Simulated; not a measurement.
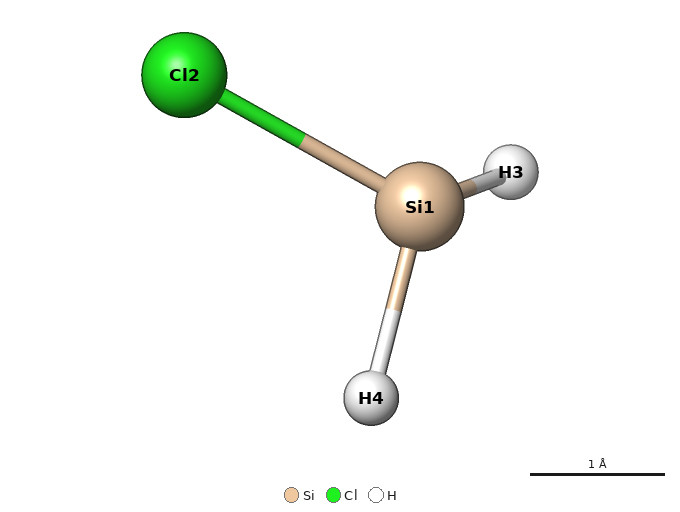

(Drawn from a calculation with the program.)

The atoms are numbered. The species is neutral and a spin doublet. Geometry: moved along internal coordinates away from the minimum.

Give these bond angles: Cl2–Si1–H3, Cl2–Si1–H4, H3–Si1–H4.

```
     angle  degrees
Cl2–Si1–H3    117.5
Cl2–Si1–H4    103.7
 H3–Si1–H4    111.2
```

Timing: the run behind this (4 atoms in its input) took 0.75 s (wall time) on 2 threads (processor not recorded). The program was a development build.
